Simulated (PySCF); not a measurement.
# C2H4O2, SMILES `CC(=O)O`: electronic structure

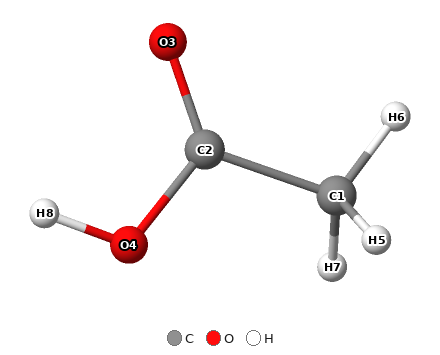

The molecule, with its atoms numbered as below. No frequency check shows the geometry to be a minimum.

Cartesian coordinates (Å):

```
C1       1.3891   -0.1263    0.0000
C2      -0.0907    0.1257    0.0001
O3      -0.6238    1.2009   -0.0000
O4      -0.7864   -1.0208    0.0000
H5       1.6526   -0.7121    0.8772
H6       1.9246    0.8174    0.0046
H7       1.6536   -0.7035   -0.8826
H8      -1.7391   -0.8390   -0.0003
```

## 1. Bonding charge

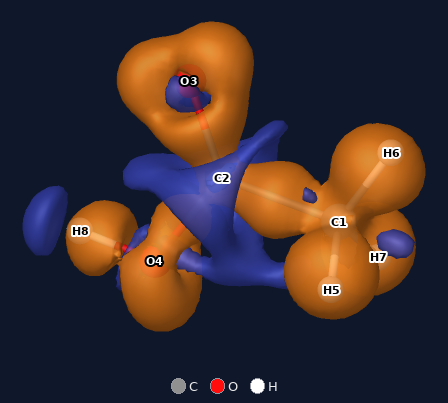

Deformation density (molecule less spherical, spin-averaged free atoms at the same positions), surfaces at ±0.09 e/Å³; orange: gain, blue: loss.

PySCF calculation, r2SCAN/cc-pVDZ, gas phase; geometry: GFN2-xTB.

Question: Describe the bonding that the map shows.

Answer: O4–H8: +0.72 e/Å³ at the bond critical point (bond length 0.97 Å, Mayer order 1.0). C1–H6: +0.66 e/Å³ at the bond critical point (bond length 1.08 Å, Mayer order 1.0). C1–H5 and C1–H7: +0.63 e/Å³ at the bond critical point (bond length 1.09 Å, Mayer order 1.0). C2–O3: +0.57 e/Å³ at the bond critical point (bond length 1.20 Å, Mayer order 2.2). C1–C2: +0.49 e/Å³ at the bond critical point (bond length 1.50 Å, Mayer order 1.0). C2–O4: +0.17 e/Å³ at the bond critical point (bond length 1.34 Å, Mayer order 1.2). In all, 1.7 electrons gather in the regions of gain relative to the promolecule.

Question: Where do the Hirshfeld charges lie?

Answer: The highest Hirshfeld charge is on C2 (+0.20 e), the lowest on O3 (−0.27 e).

```tsv
atom	charge (e)
C1	−0.11
C2	+0.20
O3	−0.27
O4	−0.17
H5	+0.05
H6	+0.05
H7	+0.05
H8	+0.18
```

## 2. Bond critical points

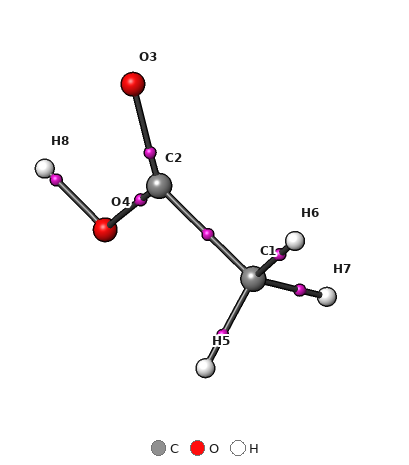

Molecular graph of the electron density (QTAIM): bond paths, bond critical points (magenta), ring points (cyan, if any); weak paths are dashed.

Question: How many critical points of each kind are there, and does the count close?

Answer: 8 nuclei, 7 bond, 0 ring and 0 cage critical points: 8 − 7 + 0 − 0 = 1, as the Poincaré–Hopf relation requires.

Question: Give the properties at the bond critical points.

Answer:
| bond | length (Å) | ρ (a.u.) | ∇²ρ (a.u.) | ε | H (a.u.) |
| --- | --- | --- | --- | --- | --- |
| C2–O3 | 1.200 | 0.413 | +0.64 | 0.08 | −0.703 |
| O4–H8 | 0.970 | 0.344 | −2.13 | 0.01 | −0.599 |
| C2–O4 | 1.341 | 0.297 | −0.38 | 0.05 | −0.470 |
| C1–H6 | 1.085 | 0.277 | −1.02 | 0.01 | −0.298 |
| C1–H5 (2 alike) | 1.087 | 0.273 | −0.97 | 0.01 | −0.291 |
| C1–C2 | 1.501 | 0.257 | −0.58 | 0.07 | −0.210 |

Question: What kind of interaction is C2–O3?

Answer: Polar or intermediate (positive Laplacian, negative energy density H): ρ = 0.413, ∇²ρ = +0.64, H = −0.703 a.u.

## 3. Local ionisation energy

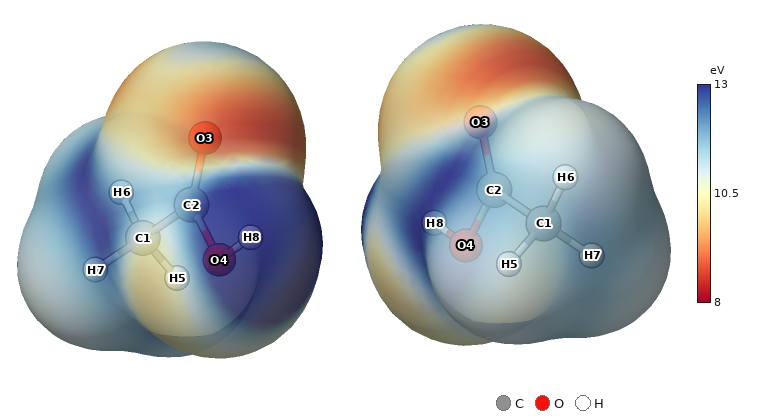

Average local ionisation energy on the surface of electron density 0.001 a.u. (back view left, front view right).

Question: Locate the minima of the map.

Answer: The lowest value is 8.4 eV, near O3 (1.78 Å) and H8 (1.93 Å). Further minima include 8.7 eV, 1.7 Å from O3; 10.0 eV, 1.7 Å from O4, and at like points elsewhere; 10.9 eV, 1.3 Å from H5, and at like points elsewhere. For comparison, the highest occupied orbital lies at −6.3 eV.

## 4. Excited states

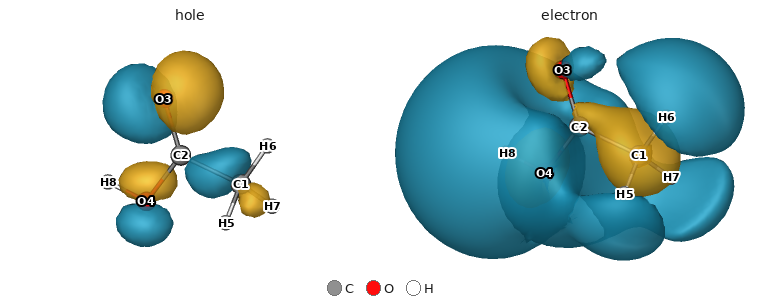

Leading natural transition orbital pair of S₂ (TDA singlet states); the surfaces enclose about 85 % of each orbital's density.

Level of theory: PBE0/def2-SVP (PySCF), at a geometry from GFN2-xTB. Without diffuse functions Rydberg states are missing, so the states' numbers hold for this basis only.

Question: Give its energy and the atoms that hole and electron lie on.

Answer: 8.23 eV (151 nm), f = 0.053, partly diffuse acceptor orbital, which a basis without diffuse functions describes poorly; the leading pair carries 91 %; hole on O3 (64 %), O4 (16 %) and C2 (9 %), electron on H8 (48 %), O4 (20 %) and C2 (10 %) (atom shares of so diffuse an orbital are rough); their centroids lie 1.4 Å apart. In canonical orbitals it is mainly HOMO → LUMO+1 (88 %). The HOMO–LUMO gap is 8.43 eV.

## 5. In an electric field

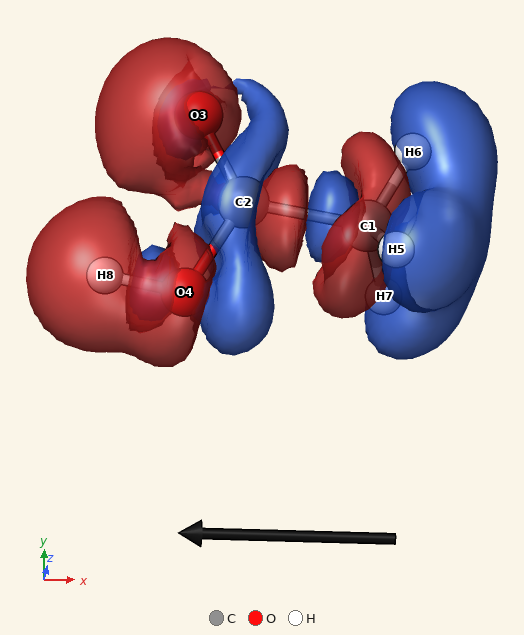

Change of the electron density in a uniform field of 0.10 V/Å along −x (arrow), surfaces at ±0.0005 e/Å³ (blue: gain, red: loss).

PySCF calculation, TPSSh/def2-SVP, gas phase; geometry: GFN2-xTB. A basis without diffuse functions makes polarisabilities too small.

Question: What dipole is induced, and what polarisability does it imply?

Answer: The induced dipole is 0.16 D (along the field); α along this axis, from the fields in both directions, is 32 bohr³ (4.7 Å³).

Question: Which atoms gain and lose the most charge?

Answer: Electrons gather most on H6 (Hirshfeld charge changes by −0.003 e) and leave H8 most (+0.004 e); 0.016 electrons are displaced in all.

## 6. Localised orbitals

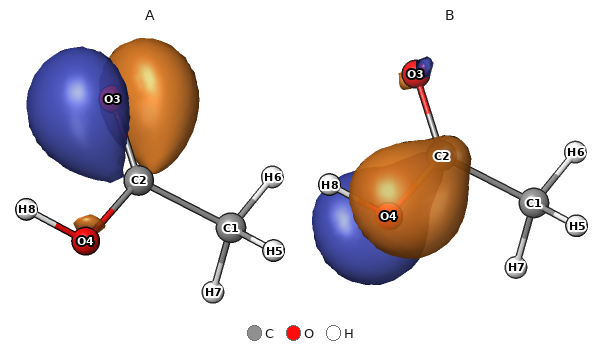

Intrinsic bond orbitals (IBO), occupied; each surface holds about 80 % of the orbital's density. Energies are diagonal elements of the Fock matrix.

Computed with PySCF, PBE0/def2-SVP, geometry: GFN2-xTB.

Question: Name the orbitals, with their atomic make-up and energies.

Answer: By panel:
- A: lone pair on O3 (p-type) (O3 92 %, C2 5 %; −8.9 eV)
- B: lone pair on O4 (p-type) (O4 90 %, C2 8 %; −10.7 eV)

## 7. Stretching a bond

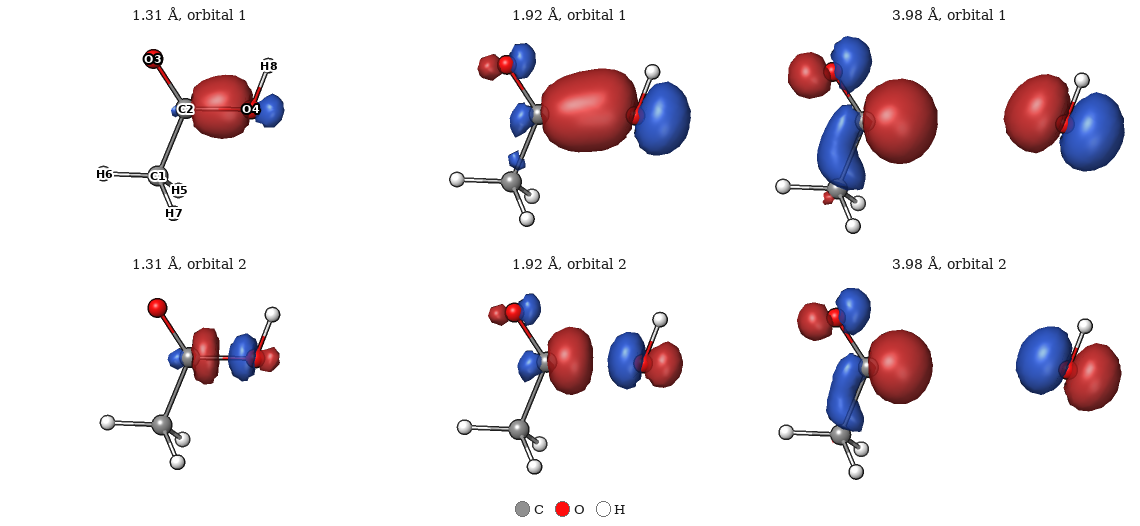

Rigid stretch of the C2–O4 bond. The two CASSCF(2,2) natural orbitals nearest half filling (orbital 1 the more occupied).

Level of theory: cc-pVDZ basis (PySCF), at a geometry from GFN2-xTB.

Question: How do the occupations change along the stretch?

Answer: 1.31 Å: 1.99 and 0.01; 1.92 Å: 1.89 and 0.11; 3.98 Å: 1.05 and 0.95. At the longest distance computed (3.98 Å) they are 1.05 and 0.95, and the effective number of unpaired electrons is 2.0.

Question: Where does the UHF solution part from RHF?

Answer: Between 1.70 Å (⟨S²⟩ = 0, the two coincide) and 1.92 Å (⟨S²⟩ = 0.30); at 3.98 Å ⟨S²⟩ is 1.02 and UHF lies 5.7 eV below RHF.

The PySCF runs shown took 13 s, 60 s, 23 s, 6.8 s and 84 s on 1 thread of Intel(R) Xeon(R) Platinum 8259CL CPU @ 2.50GHz (Skylake/Cascade Lake) (shared host).
